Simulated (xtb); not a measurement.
BiF3: geometry relaxation (part 1 of 2)

- system: BiF3
- method: GFN1-xTB (xtb 6.7.1)

The geometry comes from this level: GFN2-xTB.

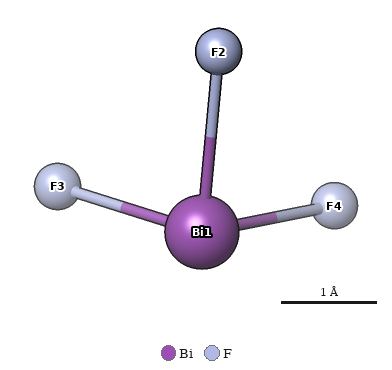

Figure 1. The structure as given in the input (ball-and-stick view, seen at a tilt; atoms are numbered from 1 in the order of the input). Sticks mark near contacts. Bond lengths as drawn: Bi–F 2.02 Å.

The input (geom.xyz)
```
4
BiF3
Bi    -0.00554000     0.00529000     0.83409000
F      1.68996000    -0.02963000    -0.26759000
F     -0.81830000     1.47569000    -0.29188000
F     -0.86612000    -1.45136000    -0.27461000
```

Run on 1 thread of Intel Xeon @ 2.50GHz (Skylake/Cascade Lake), 128 GiB of memory available, shared host.

Launched with:
```bash
xtb --gfn1 --ohess vtight --chrg 0 --parallel 1 -- geom.xyz > geom.out
```

What the program printed
```
* xtb version 6.7.1
   ID    Z sym.   atoms
    1   83 Bi     1
    2    9 F      2-4

           -------------------------------------------------
          |                Calculation Setup                |
           -------------------------------------------------

          program call               : xtb --gfn1 --ohess vtight --chrg 0 --parallel 1 -- geom.xyz
          coordinate file            : geom.xyz
          omp threads                :                     1

########################################################################
[WARNING] Please study the warnings concerning your input carefully
-1- prog_main_parseArguments: The use of '--gfn1' is discouraged, please use '--gfn 1' next time
########################################################################

           -------------------------------------------------
          |                 G F N 1 - x T B                 |
           -------------------------------------------------

      * Hamiltonian:
        H0-scaling (s, p, d)           1.850000    2.250000    2.000000
        zeta-weighting                 0.000000
      * Dispersion:
        s8                             2.400000
        a1                             0.630000
        a2                             5.000000
        s9                             0.000000
      * Repulsion:
        kExp                           1.500000
        rExp                           1.000000
      * Coulomb:
        alpha                          2.000000
        third order                    atomic
        anisotropic                    false
      * Halogen bond correction:
        rad-scale                      1.300000
        damping                        0.440000

          ...................................................
          :                      SETUP                      :
          :.................................................:
          :  # basis functions                  16          :
          :  # atomic orbitals                  16          :
          :  # shells                            8          :
          :  # electrons                        26          :
          :  # halogen bonds                     0          :
          :  max. iterations                   250          :
          :  Hamiltonian                  GFN1-xTB          :
          :  restarted?                      false          :
          :  GBSA solvation                  false          :
          :  PC potential                    false          :
          :  electronic temp.          300.0000000     K    :
          :  accuracy                    1.0000000          :
          :  -> integral cutoff          0.2500000E+02      :
          :  -> integral neglect         0.1000000E-07      :
          :  -> SCF convergence          0.1000000E-05 Eh   :
          :  -> wf. convergence          0.2000000E-04 e    :
          :  Broyden damping             0.4000000          :
          :  net charge                          0          :
          :  unpaired electrons                  0          :
          ...................................................

 iter      E             dE          RMSdq      gap      omega  full diag
   1    -17.5874526 -0.175875E+02  0.797E+00    7.33       0.0  T
   2    -17.6444212 -0.569686E-01  0.191E+00    5.30       1.0  T
   3    -17.6632558 -0.188346E-01  0.301E+00    6.42       1.0  T
   4    -17.6755608 -0.123051E-01  0.511E-01    5.81       1.0  T
   5    -17.6765354 -0.974560E-03  0.928E-02    5.96       1.0  T
   6    -17.6765780 -0.426548E-04  0.196E-02    5.93       2.6  T
   7    -17.6765796 -0.153949E-05  0.624E-04    5.93      80.1  T
   8    -17.6765796 -0.185744E-08  0.243E-06    5.93   20573.8  T
   9    -17.6765796 -0.142109E-13  0.599E-08    5.93  100000.0  T

   *** convergence criteria satisfied after 9 iterations ***

         #    Occupation            Energy/Eh            Energy/eV
      -------------------------------------------------------------
         1        2.0000           -1.0183156             -27.7098
       ...           ...                  ...                  ...
         7        2.0000           -0.5202976             -14.1580
         8        2.0000           -0.4960458             -13.4981
         9        2.0000           -0.4960375             -13.4979
        10        2.0000           -0.4938474             -13.4383
        11        2.0000           -0.4931986             -13.4206
        12        2.0000           -0.4931824             -13.4202
        13        2.0000           -0.4810142             -13.0891 (HOMO)
        14                         -0.2629662              -7.1557 (LUMO)
        15                         -0.2627326              -7.1493
        16                         -0.2416622              -6.5760
      -------------------------------------------------------------
                  HL-Gap            0.2180480 Eh            5.9334 eV
             Fermi-level           -0.3719902 Eh          -10.1224 eV

 SCC (total)                   0 d,  0 h,  0 min,  0.005 sec
 SCC setup                      ...        0 min,  0.000 sec (  2.475%)
 Dispersion                     ...        0 min,  0.000 sec (  0.726%)
 classical contributions        ...        0 min,  0.000 sec (  0.370%)
 integral evaluation            ...        0 min,  0.001 sec ( 23.399%)
 iterations                     ...        0 min,  0.002 sec ( 36.028%)
 molecular gradient             ...        0 min,  0.002 sec ( 33.484%)
 printout                       ...        0 min,  0.000 sec (  3.060%)

         :::::::::::::::::::::::::::::::::::::::::::::::::::::
         ::                     SUMMARY                     ::
         :::::::::::::::::::::::::::::::::::::::::::::::::::::
         :: total energy             -17.674807025469 Eh    ::
         :: gradient norm              0.013285709644 Eh/a0 ::
         :: HOMO-LUMO gap              5.933386978075 eV    ::
         ::.................................................::
         :: SCC energy               -17.676579576953 Eh    ::
         :: -> electrostatic           0.173801180011 Eh    ::
         :: repulsion energy           0.002493282292 Eh    ::
         :: dispersion energy         -0.000720730809 Eh    ::
         :: halogen bond corr.         0.000000000000 Eh    ::
         :: add. restraining           0.000000000000 Eh    ::
         :: total charge               0.000000000000 e     ::
         :::::::::::::::::::::::::::::::::::::::::::::::::::::

      -----------------------------------------------------------
     |                   =====================                   |
     |                        A N C O P T                        |
     |                   =====================                   |
     |               Approximate Normal Coordinate               |
     |                Rational Function Optimizer                |
      -----------------------------------------------------------
      -----------------------------------------------------------
     |                   =====================                   |
     |                        A N C O P T                        |
     |                   =====================                   |
     |               Approximate Normal Coordinate               |
     |                Rational Function Optimizer                |
      -----------------------------------------------------------

          ...................................................
          :                      SETUP                      :
          :.................................................:
          :   optimization level         verytight          :
          :   max. optcycles                   200          :
          :   ANC micro-cycles                  20          :
          :   degrees of freedom                 6          :
          :.................................................:
          :   RF solver                   davidson          :
          :   write xtbopt.log                true          :
          :   linear?                        false          :
          :   energy convergence         0.1000000E-06 Eh   :
          :   grad. convergence          0.2000000E-03 Eh/α :
          :   maxmium RF displ.          1.0000000          :
          :   Hlow (freq-cutoff)         0.1000000E-01      :
          :   Hmax (freq-cutoff)         5.0000000          :
          :   S6 in model hess.         20.0000000          :
          ...................................................

generating ANC from exact Hessian ...
Using Lindh-Hessian (1995)
 Shifting diagonal of input Hessian by    4.1847123059450429E-003
 Lowest  eigenvalues of input Hessian
    0.000000    0.000000    0.000000    0.000000    0.000000    0.000000
    0.010000    0.010021    0.013282    0.333943    0.354191    0.354526
 Highest eigenvalues
    0.010000    0.010021    0.013282    0.333943    0.354191    0.354526

........................................................................
.............................. CYCLE    1 ..............................
........................................................................

 iter      E             dE          RMSdq      gap      omega  full diag
   1    -17.6765796 -0.176766E+02  0.379E-08    5.93       0.0  T
   2    -17.6765796 -0.142109E-13  0.222E-08    5.93  100000.0  T
   3    -17.6765796  0.355271E-14  0.153E-08    5.93  100000.0  T
     SCC iter.                  ...        0 min,  0.001 sec
     gradient                   ...        0 min,  0.002 sec
 * total energy  :   -17.6748070 Eh     change        0.7105427E-14 Eh
   gradient norm :     0.0132857 Eh/α   predicted     0.0000000E+00 (-100.00%)
   displ. norm   :     0.2483006 α      lambda       -0.1369870E-02
   maximum displ.:     0.2453354 α      in ANC's #3, #4, #1, ...

........................................................................
.............................. CYCLE    2 ..............................
........................................................................

 iter      E             dE          RMSdq      gap      omega  full diag
   1    -17.6767459 -0.176767E+02  0.238E-01    6.00       0.0  T
   2    -17.6768458 -0.998950E-04  0.168E-01    5.91       1.0  T
   3    -17.6769784 -0.132635E-03  0.162E-02    5.95       3.1  T
   4    -17.6769786 -0.179303E-06  0.137E-03    5.95      36.5  T
   5    -17.6769786 -0.917453E-08  0.619E-06    5.95    8076.5  T
   6    -17.6769786 -0.209610E-12  0.779E-06    5.95    6418.5  T
     SCC iter.                  ...        0 min,  0.001 sec
     gradient                   ...        0 min,  0.002 sec
 * total energy  :   -17.6749096 Eh     change       -0.1025709E-03 Eh
   gradient norm :     0.0044034 Eh/α   predicted    -0.7271636E-03 ( 608.94%)
   displ. norm   :     0.1382221 α      lambda       -0.5724600E-03
   maximum displ.:     0.1382155 α      in ANC's #3, #4, #1, ...

........................................................................
.............................. CYCLE    3 ..............................
........................................................................

 iter      E             dE          RMSdq      gap      omega  full diag
   1    -17.6773641 -0.176774E+02  0.881E-02    6.18       0.0  T
   2    -17.6773789 -0.148173E-04  0.672E-02    6.22       1.0  T
   3    -17.6773980 -0.190674E-04  0.985E-03    6.20       5.1  T
   4    -17.6773980 -0.108489E-08  0.849E-05    6.20     589.0  T
   5    -17.6773980 -0.467963E-10  0.120E-04    6.20     415.0  T
     SCC iter.                  ...        0 min,  0.001 sec
     gradient                   ...        0 min,  0.002 sec
 * total energy  :   -17.6752350 Eh     change       -0.3254426E-03 Eh
   gradient norm :     0.0009830 Eh/α   predicted    -0.2916986E-03 ( -10.37%)
   displ. norm   :     0.0334490 α      lambda       -0.1454623E-04
   maximum displ.:     0.0327978 α      in ANC's #3, #4, #1, ...

........................................................................
.............................. CYCLE    4 ..............................
........................................................................

 iter      E             dE          RMSdq      gap      omega  full diag
   1    -17.6774889 -0.176775E+02  0.164E-02    6.20       0.0  T
   2    -17.6774892 -0.286399E-06  0.124E-02    6.21       4.0  T
   3    -17.6774895 -0.346971E-06  0.571E-03    6.20       8.7  T
   4    -17.6774895 -0.394019E-08  0.971E-05    6.20     515.1  T
   5    -17.6774895 -0.737543E-11  0.593E-05    6.20     842.7  T
     SCC iter.                  ...        0 min,  0.001 sec
     gradient                   ...        0 min,  0.002 sec
 * total energy  :   -17.6752411 Eh     change       -0.6104900E-05 Eh
   gradient norm :     0.0002910 Eh/α   predicted    -0.7275985E-05 (  19.18%)
   displ. norm   :     0.0114835 α      lambda       -0.2217129E-05
   maximum displ.:     0.0113663 α      in ANC's #3, #1, #4, ...

........................................................................
.............................. CYCLE    5 ..............................
........................................................................

 iter      E             dE          RMSdq      gap      omega  full diag
   1    -17.6774780 -0.176775E+02  0.673E-03    6.21       0.0  T
   2    -17.6774781 -0.858468E-07  0.515E-03    6.21       9.7  T
   3    -17.6774782 -0.105484E-06  0.106E-03    6.21      47.1  T
   4    -17.6774782 -0.722977E-11  0.283E-05    6.21    1764.8  T
   5    -17.6774782 -0.132161E-11  0.129E-05    6.21    3890.7  T
     SCC iter.                  ...        0 min,  0.001 sec
     gradient                   ...        0 min,  0.002 sec
 * total energy  :   -17.6752427 Eh     change       -0.1587888E-05 Eh
   gradient norm :     0.0000881 Eh/α   predicted    -0.1107847E-05 ( -30.23%)
   displ. norm   :     0.0011402 α      lambda       -0.3569563E-07
   maximum displ.:     0.0009575 α      in ANC's #1, #4, #2, ...

........................................................................
.............................. CYCLE    6 ..............................
........................................................................

 iter      E             dE          RMSdq      gap      omega  full diag
   1    -17.6774735 -0.176775E+02  0.115E-03    6.21       0.0  T
   2    -17.6774735 -0.173679E-08  0.692E-04    6.21      72.3  T
   3    -17.6774735 -0.191333E-08  0.294E-04    6.21     170.3  T
   4    -17.6774735 -0.488356E-10  0.205E-05    6.21    2437.3  T
   5    -17.6774735 -0.309086E-12  0.214E-06    6.21   23317.9  T
     SCC iter.                  ...        0 min,  0.001 sec
     gradient                   ...        0 min,  0.002 sec
 * total energy  :   -17.6752427 Eh     change       -0.1523398E-07 Eh
   gradient norm :     0.0000276 Eh/α   predicted    -0.1630876E-07 (   7.06%)
   displ. norm   :     0.0007645 α      lambda       -0.3082055E-08
   maximum displ.:     0.0007137 α      in ANC's #1, #2, #3, ...

   *** GEOMETRY OPTIMIZATION CONVERGED AFTER 6 ITERATIONS ***

------------------------------------------------------------------------
 total energy gain   :        -0.0004357 Eh       -0.2734 kcal/mol
 total RMSD          :         0.0481367 a0        0.0255 Å
 total power (kW/mol):        -0.1906645 (step)  -48.6999 (real)
------------------------------------------------------------------------
```

Cost: the xtb run behind this (4 atoms in its input) took 0.17 s on one thread of Intel Xeon Platinum 8259CL (Skylake/Cascade Lake). The machine was shared, so the time is rough.
